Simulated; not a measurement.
Molecular dynamics of AlNH2ClF (part 1 of 2)

The run: molecular dynamics of AlNH2ClF. Method and program: RKS r2SCAN-D4/def2-SVP.

It belongs to a series of runs on one base structure; here: dynamics from the last frame of an earlier run. Figures and captions count atoms from 1; the log counts them from 0 in places.

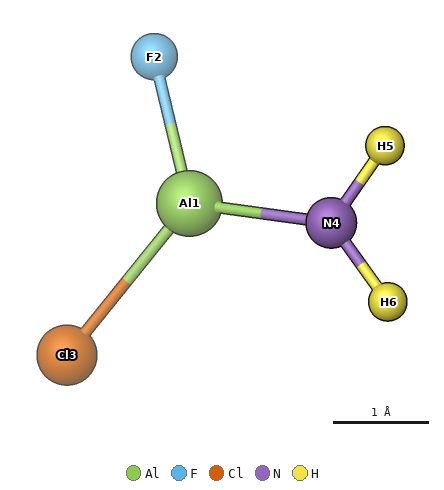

The input geometry (ball-and-stick view, seen at a tilt; atoms are numbered from 1 in the order of the input). Sticks mark near contacts. Bond lengths as drawn: Al–Cl 2.12 Å, Al–F 1.70 Å, Al–N 1.75 Å and H–N 1.00 to 1.03 Å.

The input:
```yaml
crystal:
  periodic: [false, false, false]
  atoms:
    - { symbol: Al, position_ang: [0.026294, 0.060459, 0.029093] }
    - { symbol: F, position_ang: [0.203304, -0.3769, 1.659772] }
    - { symbol: Cl, position_ang: [1.797637, 0.401095, -1.092366] }
    - { symbol: "N", position_ang: [-1.580211, 0.042846, -0.657757] }
    - { symbol: H, position_ang: [-2.326735, -0.216062, -0.048982] }
    - { symbol: H, position_ang: [-1.895521, -0.088667, -1.630971] }
basis:
  gaussian: { orbitals: def2-SVP }
hamiltonian:
  xc: r2scan
  dispersion: d4
md:
  timestep: 1.0
  n_steps: 150
  ensemble: nve
  temperature: 300.0
  initial_velocities: maxwell_boltzmann
  seed: 529552
```

Hardware: 1 thread of Arm Neoverse V1, 24 GiB of memory available, shared host.

Launch command:
```bash
dft run input.yaml --threads 1 --pin off --max-ram 2048MiB --backend cpu --events-out ev --progress --plain --runs-dir out
```

Log:
```
Engine: dft, aarch64-unknown-linux-gnu
Functional definition: r2SCAN
  parameter k0 = 0.174
  parameter k1 = 0.065
  parameter a1 = 4.9479
  exchange = r2scan_x(k0 = k0, k1 = k1, a1 = a1)
  correlation = r2scan_c
824 factors; their error is unknown
mean field evaluation 1: about -23342.4371 eV, gradient 6.8e1 eV
mean field evaluation 2: about -23314.9689 eV, gradient 1.2e2 eV
mean field evaluation 4: about -23351.1350 eV, gradient 9.5e0 eV
mean field evaluation 8: about -23351.2965 eV, gradient 1.7e-1 eV
mean field evaluation 16: about -23351.2466 eV, gradient 4.2e-5 eV
mean field -23351.24658431 eV, -858.1424839298 hartree, gradient 4.2e-5 eV, S^2 0.000000; 0 other end points of the search recorded, 0 dependent functions left out
the calculation of the forces begins
reference -23351.24659467 eV, -858.1424843108 hartree; 24, 24 occupied and 50, 50 virtual orbitals, 824 factors
md step     0: t =     0.00 fs  T =   300.0 K  F+E_penalty+E_count = -23351.27254829 eV  E_kin = 0.155112 eV  conserved = -23351.11743629 eV  (27 SCF iters)
these checks for a lower state are left out or cut short: starts, cluster_reference, orbital_swaps, neighbouring_geometries, increment
824 factors; their error is unknown
mean field -23351.20329394 eV, -858.1408930382 hartree, gradient 2.1e-5 eV, S^2 0.000000; 0 other end points of the search recorded, 0 dependent functions left out
the calculation of the forces begins
reference -23351.20330431 eV, -858.1408934193 hartree; 24, 24 occupied and 50, 50 virtual orbitals, 824 factors
md step     1: t =     1.00 fs  T =   225.7 K  F+E_penalty+E_count = -23351.22925988 eV  E_kin = 0.116676 eV  conserved = -23351.11258353 eV  (29 SCF iters, 3 dispersion substeps)
[... from here on the SCF iterations and repeated set-up lines of each step are left out, up to the last step ...]
md step     2: t =     2.00 fs  T =   215.7 K  F+E_penalty+E_count = -23351.22484999 eV  E_kin = 0.111516 eV  conserved = -23351.11333422 eV  (30 SCF iters, 3 dispersion substeps)
md step     3: t =     3.00 fs  T =   254.4 K  F+E_penalty+E_count = -23351.24947819 eV  E_kin = 0.131511 eV  conserved = -23351.11796704 eV  (29 SCF iters, 3 dispersion substeps)
md step     4: t =     4.00 fs  T =   237.1 K  F+E_penalty+E_count = -23351.23966073 eV  E_kin = 0.122567 eV  conserved = -23351.11709370 eV  (30 SCF iters, 3 dispersion substeps)
md step     5: t =     5.00 fs  T =   170.7 K  F+E_penalty+E_count = -23351.20204608 eV  E_kin = 0.088242 eV  conserved = -23351.11380381 eV  (29 SCF iters, 3 dispersion substeps)
md step     6: t =     6.00 fs  T =   136.2 K  F+E_penalty+E_count = -23351.18319737 eV  E_kin = 0.070432 eV  conserved = -23351.11276574 eV  (29 SCF iters, 3 dispersion substeps)
md step     7: t =     7.00 fs  T =   165.3 K  F+E_penalty+E_count = -23351.19982983 eV  E_kin = 0.085444 eV  conserved = -23351.11438616 eV  (30 SCF iters, 3 dispersion substeps)
md step     8: t =     8.00 fs  T =   212.8 K  F+E_penalty+E_count = -23351.22725295 eV  E_kin = 0.110013 eV  conserved = -23351.11724023 eV  (30 SCF iters, 3 dispersion substeps)
md step     9: t =     9.00 fs  T =   206.9 K  F+E_penalty+E_count = -23351.22466443 eV  E_kin = 0.106958 eV  conserved = -23351.11770692 eV  (29 SCF iters, 3 dispersion substeps)
md step    10: t =    10.00 fs  T =   150.6 K  F+E_penalty+E_count = -23351.19130657 eV  E_kin = 0.077855 eV  conserved = -23351.11345118 eV  (29 SCF iters, 3 dispersion substeps)
md step    11: t =    11.00 fs  T =   143.3 K  F+E_penalty+E_count = -23351.18684401 eV  E_kin = 0.074092 eV  conserved = -23351.11275237 eV  (31 SCF iters, 3 dispersion substeps)
md step    12: t =    12.00 fs  T =   197.1 K  F+E_penalty+E_count = -23351.21943522 eV  E_kin = 0.101883 eV  conserved = -23351.11755208 eV  (29 SCF iters, 3 dispersion substeps)
md step    13: t =    13.00 fs  T =   206.6 K  F+E_penalty+E_count = -23351.22445536 eV  E_kin = 0.106813 eV  conserved = -23351.11764266 eV  (29 SCF iters, 3 dispersion substeps)
md step    14: t =    14.00 fs  T =   156.1 K  F+E_penalty+E_count = -23351.19499050 eV  E_kin = 0.080689 eV  conserved = -23351.11430165 eV  (29 SCF iters, 3 dispersion substeps)
md step    15: t =    15.00 fs  T =   123.7 K  F+E_penalty+E_count = -23351.17687209 eV  E_kin = 0.063961 eV  conserved = -23351.11291087 eV  (30 SCF iters, 3 dispersion substeps)
md step    16: t =    16.00 fs  T =   151.2 K  F+E_penalty+E_count = -23351.19225351 eV  E_kin = 0.078152 eV  conserved = -23351.11410168 eV  (30 SCF iters, 3 dispersion substeps)
md step    17: t =    17.00 fs  T =   206.3 K  F+E_penalty+E_count = -23351.22320081 eV  E_kin = 0.106653 eV  conserved = -23351.11654823 eV  (29 SCF iters, 3 dispersion substeps)
md step    18: t =    18.00 fs  T =   226.0 K  F+E_penalty+E_count = -23351.23412250 eV  E_kin = 0.116866 eV  conserved = -23351.11725638 eV  (27 SCF iters, 3 dispersion substeps)
md step    19: t =    19.00 fs  T =   204.1 K  F+E_penalty+E_count = -23351.21935347 eV  E_kin = 0.105506 eV  conserved = -23351.11384712 eV  (29 SCF iters, 3 dispersion substeps)
md step    20: t =    20.00 fs  T =   218.9 K  F+E_penalty+E_count = -23351.22630847 eV  E_kin = 0.113192 eV  conserved = -23351.11311686 eV  (29 SCF iters, 3 dispersion substeps)
md step    21: t =    21.00 fs  T =   281.9 K  F+E_penalty+E_count = -23351.26314381 eV  E_kin = 0.145748 eV  conserved = -23351.11739607 eV  (29 SCF iters, 3 dispersion substeps)
md step    22: t =    22.00 fs  T =   301.7 K  F+E_penalty+E_count = -23351.27350843 eV  E_kin = 0.155980 eV  conserved = -23351.11752813 eV  (29 SCF iters, 3 dispersion substeps)
md step    23: t =    23.00 fs  T =   264.2 K  F+E_penalty+E_count = -23351.25130908 eV  E_kin = 0.136617 eV  conserved = -23351.11469187 eV  (30 SCF iters, 3 dispersion substeps)
md step    24: t =    24.00 fs  T =   235.9 K  F+E_penalty+E_count = -23351.23561853 eV  E_kin = 0.121955 eV  conserved = -23351.11366381 eV  (29 SCF iters, 3 dispersion substeps)
md step    25: t =    25.00 fs  T =   249.9 K  F+E_penalty+E_count = -23351.24378207 eV  E_kin = 0.129233 eV  conserved = -23351.11454873 eV  (29 SCF iters, 3 dispersion substeps)
md step    26: t =    26.00 fs  T =   282.0 K  F+E_penalty+E_count = -23351.26235598 eV  E_kin = 0.145815 eV  conserved = -23351.11654050 eV  (29 SCF iters, 3 dispersion substeps)
md step    27: t =    27.00 fs  T =   280.8 K  F+E_penalty+E_count = -23351.26245991 eV  E_kin = 0.145174 eV  conserved = -23351.11728560 eV  (29 SCF iters, 3 dispersion substeps)
md step    28: t =    28.00 fs  T =   241.2 K  F+E_penalty+E_count = -23351.23866708 eV  E_kin = 0.124697 eV  conserved = -23351.11397000 eV  (29 SCF iters, 3 dispersion substeps)
md step    29: t =    29.00 fs  T =   242.6 K  F+E_penalty+E_count = -23351.23822087 eV  E_kin = 0.125431 eV  conserved = -23351.11278977 eV  (29 SCF iters, 3 dispersion substeps)
md step    30: t =    30.00 fs  T =   304.4 K  F+E_penalty+E_count = -23351.27453293 eV  E_kin = 0.157386 eV  conserved = -23351.11714741 eV  (29 SCF iters, 3 dispersion substeps)
md step    31: t =    31.00 fs  T =   332.7 K  F+E_penalty+E_count = -23351.28953562 eV  E_kin = 0.172022 eV  conserved = -23351.11751339 eV  (29 SCF iters, 3 dispersion substeps)
md step    32: t =    32.00 fs  T =   306.2 K  F+E_penalty+E_count = -23351.27287818 eV  E_kin = 0.158323 eV  conserved = -23351.11455491 eV  (29 SCF iters, 3 dispersion substeps)
md step    33: t =    33.00 fs  T =   291.0 K  F+E_penalty+E_count = -23351.26413517 eV  E_kin = 0.150477 eV  conserved = -23351.11365860 eV  (29 SCF iters, 3 dispersion substeps)
md step    34: t =    34.00 fs  T =   317.8 K  F+E_penalty+E_count = -23351.27909611 eV  E_kin = 0.164336 eV  conserved = -23351.11476036 eV  (29 SCF iters, 3 dispersion substeps)
md step    35: t =    35.00 fs  T =   358.1 K  F+E_penalty+E_count = -23351.30180991 eV  E_kin = 0.185173 eV  conserved = -23351.11663724 eV  (29 SCF iters, 3 dispersion substeps)
md step    36: t =    36.00 fs  T =   364.7 K  F+E_penalty+E_count = -23351.30547811 eV  E_kin = 0.188561 eV  conserved = -23351.11691750 eV  (29 SCF iters, 3 dispersion substeps)
md step    37: t =    37.00 fs  T =   341.7 K  F+E_penalty+E_count = -23351.29040452 eV  E_kin = 0.176650 eV  conserved = -23351.11375427 eV  (27 SCF iters, 3 dispersion substeps)
md step    38: t =    38.00 fs  T =   359.5 K  F+E_penalty+E_count = -23351.29953666 eV  E_kin = 0.185860 eV  conserved = -23351.11367700 eV  (30 SCF iters, 3 dispersion substeps)
md step    39: t =    39.00 fs  T =   413.4 K  F+E_penalty+E_count = -23351.33147361 eV  E_kin = 0.213763 eV  conserved = -23351.11771086 eV  (29 SCF iters, 3 dispersion substeps)
md step    40: t =    40.00 fs  T =   417.4 K  F+E_penalty+E_count = -23351.33272112 eV  E_kin = 0.215805 eV  conserved = -23351.11691566 eV  (29 SCF iters, 3 dispersion substeps)
md step    41: t =    41.00 fs  T =   377.0 K  F+E_penalty+E_count = -23351.30917798 eV  E_kin = 0.194907 eV  conserved = -23351.11427119 eV  (29 SCF iters, 3 dispersion substeps)
md step    42: t =    42.00 fs  T =   353.2 K  F+E_penalty+E_count = -23351.29704667 eV  E_kin = 0.182640 eV  conserved = -23351.11440700 eV  (29 SCF iters, 3 dispersion substeps)
md step    43: t =    43.00 fs  T =   352.6 K  F+E_penalty+E_count = -23351.29778130 eV  E_kin = 0.182287 eV  conserved = -23351.11549390 eV  (29 SCF iters, 3 dispersion substeps)
md step    44: t =    44.00 fs  T =   344.9 K  F+E_penalty+E_count = -23351.29484280 eV  E_kin = 0.178340 eV  conserved = -23351.11650278 eV  (29 SCF iters, 3 dispersion substeps)
md step    45: t =    45.00 fs  T =   303.9 K  F+E_penalty+E_count = -23351.27346259 eV  E_kin = 0.157147 eV  conserved = -23351.11631529 eV  (29 SCF iters, 3 dispersion substeps)
md step    46: t =    46.00 fs  T =   243.6 K  F+E_penalty+E_count = -23351.23987674 eV  E_kin = 0.125970 eV  conserved = -23351.11390722 eV  (29 SCF iters, 3 dispersion substeps)
md step    47: t =    47.00 fs  T =   219.5 K  F+E_penalty+E_count = -23351.22745883 eV  E_kin = 0.113483 eV  conserved = -23351.11397631 eV  (29 SCF iters, 3 dispersion substeps)
md step    48: t =    48.00 fs  T =   226.1 K  F+E_penalty+E_count = -23351.23395692 eV  E_kin = 0.116892 eV  conserved = -23351.11706532 eV  (30 SCF iters, 3 dispersion substeps)
md step    49: t =    49.00 fs  T =   199.7 K  F+E_penalty+E_count = -23351.21942733 eV  E_kin = 0.103229 eV  conserved = -23351.11619827 eV  (29 SCF iters, 3 dispersion substeps)
md step    50: t =    50.00 fs  T =   152.7 K  F+E_penalty+E_count = -23351.19284895 eV  E_kin = 0.078943 eV  conserved = -23351.11390627 eV  (29 SCF iters, 3 dispersion substeps)
md step    51: t =    51.00 fs  T =   136.7 K  F+E_penalty+E_count = -23351.18501088 eV  E_kin = 0.070704 eV  conserved = -23351.11430684 eV  (30 SCF iters, 3 dispersion substeps)
md step    52: t =    52.00 fs  T =   149.0 K  F+E_penalty+E_count = -23351.19233036 eV  E_kin = 0.077026 eV  conserved = -23351.11530444 eV  (30 SCF iters, 3 dispersion substeps)
md step    53: t =    53.00 fs  T =   159.8 K  F+E_penalty+E_count = -23351.19862378 eV  E_kin = 0.082608 eV  conserved = -23351.11601618 eV  (29 SCF iters, 3 dispersion substeps)
md step    54: t =    54.00 fs  T =   147.9 K  F+E_penalty+E_count = -23351.19252721 eV  E_kin = 0.076458 eV  conserved = -23351.11606933 eV  (30 SCF iters, 3 dispersion substeps)
md step    55: t =    55.00 fs  T =   120.7 K  F+E_penalty+E_count = -23351.17665694 eV  E_kin = 0.062410 eV  conserved = -23351.11424671 eV  (30 SCF iters, 3 dispersion substeps)
md step    56: t =    56.00 fs  T =   122.6 K  F+E_penalty+E_count = -23351.17735456 eV  E_kin = 0.063366 eV  conserved = -23351.11398868 eV  (28 SCF iters, 3 dispersion substeps)
md step    57: t =    57.00 fs  T =   153.6 K  F+E_penalty+E_count = -23351.19634482 eV  E_kin = 0.079409 eV  conserved = -23351.11693626 eV  (30 SCF iters, 3 dispersion substeps)
md step    58: t =    58.00 fs  T =   155.3 K  F+E_penalty+E_count = -23351.19650534 eV  E_kin = 0.080306 eV  conserved = -23351.11619908 eV  (29 SCF iters, 3 dispersion substeps)
md step    59: t =    59.00 fs  T =   140.3 K  F+E_penalty+E_count = -23351.18627576 eV  E_kin = 0.072529 eV  conserved = -23351.11374651 eV  (29 SCF iters, 3 dispersion substeps)
md step    60: t =    60.00 fs  T =   160.2 K  F+E_penalty+E_count = -23351.19750436 eV  E_kin = 0.082832 eV  conserved = -23351.11467221 eV  (30 SCF iters, 3 dispersion substeps)
md step    61: t =    61.00 fs  T =   200.9 K  F+E_penalty+E_count = -23351.21966895 eV  E_kin = 0.103875 eV  conserved = -23351.11579409 eV  (30 SCF iters, 3 dispersion substeps)
md step    62: t =    62.00 fs  T =   230.0 K  F+E_penalty+E_count = -23351.23471935 eV  E_kin = 0.118901 eV  conserved = -23351.11581821 eV  (30 SCF iters, 3 dispersion substeps)
md step    63: t =    63.00 fs  T =   241.6 K  F+E_penalty+E_count = -23351.24040541 eV  E_kin = 0.124904 eV  conserved = -23351.11550111 eV  (30 SCF iters, 3 dispersion substeps)
md step    64: t =    64.00 fs  T =   248.9 K  F+E_penalty+E_count = -23351.24318771 eV  E_kin = 0.128666 eV  conserved = -23351.11452161 eV  (29 SCF iters, 3 dispersion substeps)
md step    65: t =    65.00 fs  T =   273.2 K  F+E_penalty+E_count = -23351.25634815 eV  E_kin = 0.141272 eV  conserved = -23351.11507662 eV  (29 SCF iters, 3 dispersion substeps)
md step    66: t =    66.00 fs  T =   295.2 K  F+E_penalty+E_count = -23351.27007100 eV  E_kin = 0.152652 eV  conserved = -23351.11741916 eV  (29 SCF iters, 3 dispersion substeps)
md step    67: t =    67.00 fs  T =   270.3 K  F+E_penalty+E_count = -23351.25570713 eV  E_kin = 0.139762 eV  conserved = -23351.11594545 eV  (30 SCF iters, 3 dispersion substeps)
md step    68: t =    68.00 fs  T =   231.9 K  F+E_penalty+E_count = -23351.23348314 eV  E_kin = 0.119905 eV  conserved = -23351.11357789 eV  (29 SCF iters, 3 dispersion substeps)
md step    69: t =    69.00 fs  T =   232.5 K  F+E_penalty+E_count = -23351.23519123 eV  E_kin = 0.120224 eV  conserved = -23351.11496711 eV  (29 SCF iters, 3 dispersion substeps)
md step    70: t =    70.00 fs  T =   249.1 K  F+E_penalty+E_count = -23351.24478924 eV  E_kin = 0.128776 eV  conserved = -23351.11601334 eV  (29 SCF iters, 3 dispersion substeps)
md step    71: t =    71.00 fs  T =   251.6 K  F+E_penalty+E_count = -23351.24572497 eV  E_kin = 0.130068 eV  conserved = -23351.11565729 eV  (30 SCF iters, 3 dispersion substeps)
md step    72: t =    72.00 fs  T =   245.3 K  F+E_penalty+E_count = -23351.24192484 eV  E_kin = 0.126836 eV  conserved = -23351.11508865 eV  (30 SCF iters, 3 dispersion substeps)
md step    73: t =    73.00 fs  T =   252.4 K  F+E_penalty+E_count = -23351.24445964 eV  E_kin = 0.130490 eV  conserved = -23351.11396982 eV  (29 SCF iters, 3 dispersion substeps)
md step    74: t =    74.00 fs  T =   298.1 K  F+E_penalty+E_count = -23351.26877811 eV  E_kin = 0.154109 eV  conserved = -23351.11466922 eV  (30 SCF iters, 3 dispersion substeps)
md step    75: t =    75.00 fs  T =   355.4 K  F+E_penalty+E_count = -23351.30147108 eV  E_kin = 0.183756 eV  conserved = -23351.11771465 eV  (27 SCF iters, 3 dispersion substeps)
md step    76: t =    76.00 fs  T =   358.5 K  F+E_penalty+E_count = -23351.30192114 eV  E_kin = 0.185340 eV  conserved = -23351.11658104 eV  (29 SCF iters, 3 dispersion substeps)
md step    77: t =    77.00 fs  T =   329.7 K  F+E_penalty+E_count = -23351.28399216 eV  E_kin = 0.170453 eV  conserved = -23351.11353941 eV  (30 SCF iters, 3 dispersion substeps)
md step    78: t =    78.00 fs  T =   333.0 K  F+E_penalty+E_count = -23351.28706510 eV  E_kin = 0.172164 eV  conserved = -23351.11490092 eV  (29 SCF iters, 3 dispersion substeps)
md step    79: t =    79.00 fs  T =   347.3 K  F+E_penalty+E_count = -23351.29614488 eV  E_kin = 0.179558 eV  conserved = -23351.11658668 eV  (29 SCF iters, 3 dispersion substeps)
md step    80: t =    80.00 fs  T =   330.1 K  F+E_penalty+E_count = -23351.28686284 eV  E_kin = 0.170694 eV  conserved = -23351.11616913 eV  (29 SCF iters, 3 dispersion substeps)
md step    81: t =    81.00 fs  T =   289.4 K  F+E_penalty+E_count = -23351.26442426 eV  E_kin = 0.149653 eV  conserved = -23351.11477115 eV  (29 SCF iters, 3 dispersion substeps)
md step    82: t =    82.00 fs  T =   267.1 K  F+E_penalty+E_count = -23351.25150100 eV  E_kin = 0.138105 eV  conserved = -23351.11339565 eV  (29 SCF iters, 3 dispersion substeps)
md step    83: t =    83.00 fs  T =   293.3 K  F+E_penalty+E_count = -23351.26660828 eV  E_kin = 0.151623 eV  conserved = -23351.11498482 eV  (29 SCF iters, 3 dispersion substeps)
md step    84: t =    84.00 fs  T =   322.4 K  F+E_penalty+E_count = -23351.28488232 eV  E_kin = 0.166689 eV  conserved = -23351.11819366 eV  (29 SCF iters, 3 dispersion substeps)
md step    85: t =    85.00 fs  T =   285.3 K  F+E_penalty+E_count = -23351.26381773 eV  E_kin = 0.147523 eV  conserved = -23351.11629503 eV  (30 SCF iters, 3 dispersion substeps)
md step    86: t =    86.00 fs  T =   224.6 K  F+E_penalty+E_count = -23351.22894674 eV  E_kin = 0.116136 eV  conserved = -23351.11281048 eV  (30 SCF iters, 3 dispersion substeps)
md step    87: t =    87.00 fs  T =   216.1 K  F+E_penalty+E_count = -23351.22640584 eV  E_kin = 0.111724 eV  conserved = -23351.11468211 eV  (29 SCF iters, 3 dispersion substeps)
md step    88: t =    88.00 fs  T =   226.4 K  F+E_penalty+E_count = -23351.23393116 eV  E_kin = 0.117079 eV  conserved = -23351.11685178 eV  (29 SCF iters, 3 dispersion substeps)
md step    89: t =    89.00 fs  T =   199.8 K  F+E_penalty+E_count = -23351.21938250 eV  E_kin = 0.103281 eV  conserved = -23351.11610104 eV  (29 SCF iters, 3 dispersion substeps)
md step    90: t =    90.00 fs  T =   149.7 K  F+E_penalty+E_count = -23351.19158288 eV  E_kin = 0.077407 eV  conserved = -23351.11417588 eV  (29 SCF iters, 3 dispersion substeps)
md step    91: t =    91.00 fs  T =   130.3 K  F+E_penalty+E_count = -23351.18019389 eV  E_kin = 0.067394 eV  conserved = -23351.11279993 eV  (29 SCF iters, 3 dispersion substeps)
md step    92: t =    92.00 fs  T =   173.3 K  F+E_penalty+E_count = -23351.20414273 eV  E_kin = 0.089594 eV  conserved = -23351.11454886 eV  (29 SCF iters, 3 dispersion substeps)
md step    93: t =    93.00 fs  T =   228.4 K  F+E_penalty+E_count = -23351.23627841 eV  E_kin = 0.118088 eV  conserved = -23351.11818991 eV  (29 SCF iters, 3 dispersion substeps)
md step    94: t =    94.00 fs  T =   215.4 K  F+E_penalty+E_count = -23351.22842740 eV  E_kin = 0.111383 eV  conserved = -23351.11704391 eV  (27 SCF iters, 3 dispersion substeps)
md step    95: t =    95.00 fs  T =   168.9 K  F+E_penalty+E_count = -23351.19999997 eV  E_kin = 0.087327 eV  conserved = -23351.11267323 eV  (29 SCF iters, 3 dispersion substeps)
md step    96: t =    96.00 fs  T =   185.3 K  F+E_penalty+E_count = -23351.20998214 eV  E_kin = 0.095833 eV  conserved = -23351.11414933 eV  (30 SCF iters, 3 dispersion substeps)
md step    97: t =    97.00 fs  T =   237.5 K  F+E_penalty+E_count = -23351.24040081 eV  E_kin = 0.122814 eV  conserved = -23351.11758721 eV  (29 SCF iters, 3 dispersion substeps)
md step    98: t =    98.00 fs  T =   239.5 K  F+E_penalty+E_count = -23351.24103077 eV  E_kin = 0.123810 eV  conserved = -23351.11722053 eV  (30 SCF iters, 3 dispersion substeps)
md step    99: t =    99.00 fs  T =   190.4 K  F+E_penalty+E_count = -23351.21316948 eV  E_kin = 0.098458 eV  conserved = -23351.11471127 eV  (29 SCF iters, 3 dispersion substeps)
md step   100: t =   100.00 fs  T =   157.6 K  F+E_penalty+E_count = -23351.19423188 eV  E_kin = 0.081497 eV  conserved = -23351.11273484 eV  (29 SCF iters, 3 dispersion substeps)
md step   101: t =   101.00 fs  T =   189.9 K  F+E_penalty+E_count = -23351.21245128 eV  E_kin = 0.098173 eV  conserved = -23351.11427803 eV  (30 SCF iters, 3 dispersion substeps)
md step   102: t =   102.00 fs  T =   243.2 K  F+E_penalty+E_count = -23351.24387010 eV  E_kin = 0.125766 eV  conserved = -23351.11810428 eV  (29 SCF iters, 3 dispersion substeps)
md step   103: t =   103.00 fs  T =   233.8 K  F+E_penalty+E_count = -23351.23770511 eV  E_kin = 0.120902 eV  conserved = -23351.11680262 eV  (29 SCF iters, 3 dispersion substeps)
md step   104: t =   104.00 fs  T =   198.7 K  F+E_penalty+E_count = -23351.21483301 eV  E_kin = 0.102739 eV  conserved = -23351.11209360 eV  (29 SCF iters, 3 dispersion substeps)
md step   105: t =   105.00 fs  T =   236.0 K  F+E_penalty+E_count = -23351.23648894 eV  E_kin = 0.122027 eV  conserved = -23351.11446152 eV  (29 SCF iters, 3 dispersion substeps)
```

The r2SCAN-D4/def2-SVP dynamics run behind this (6 atoms in its input) took 10 min of wall time on one thread of Arm Neoverse V1. The machine was shared, and the program was a development build.
